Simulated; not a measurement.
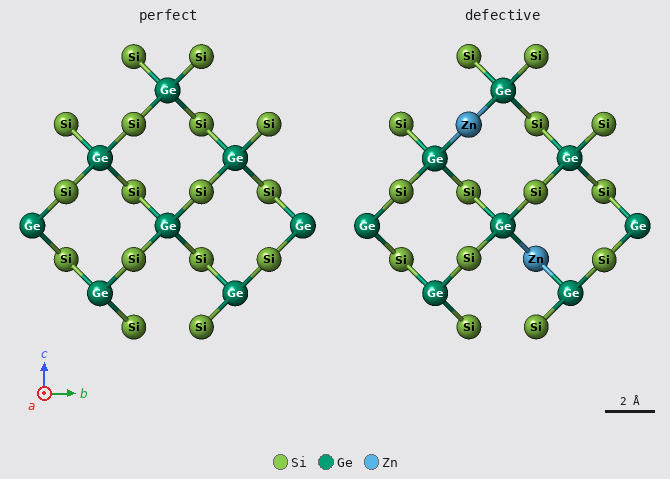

Left: perfect SiGe. Right: the same region with a pair of point defects, after relaxing the atoms in a supercell of 64 sites. The picture is a ball-and-stick view of the atoms within 6.0 Å of one point, in a slice 5.0 Å thick across the line of sight, seen along the a axis.

These are results of DFT, PBEsol, PAW, plane waves, not measurements. Set-up: plane-wave cutoff 420 eV; k-point mesh 1 × 1 × 1; mesh shifted by (0.25, 0.25, 0.25); collinear spin. Fermi-Dirac smearing of 0.01 eV. The axes drawn are those of the host's conventional cell.

> What kind of defect was made?

Two silicon atoms are replaced by zinc, the two sites 6.8 Å apart.

The charge state of the cell is 0.

> What does the relaxation do around it?

One site: in the host the Si atom has 4 Ge at 2.40 Å; the Zn atom ends with 4 Ge at 2.35 to 2.43 Å. The other site: in the host the Si atom has 4 Ge at 2.40 Å; the Zn atom ends with 4 Ge at 2.35 to 2.41 Å. Of the host's atoms, a germanium atom moves furthest from its site, by 0.06 Å. The cell ends without a net magnetic moment.

A run of the PBEsol relaxation behind this (64 atoms in its input) took 16 s on one NVIDIA H100 GPU, with 4 threads of AMD EPYC 7R13. The command was `dft run in.yaml --threads 4 --pin off --max-ram 42750MiB --runs-dir r --events-out ev --progress --plain --backend cuda --devices 0, --max-vram 37GiB`. The machine was shared, and the program was a development build.
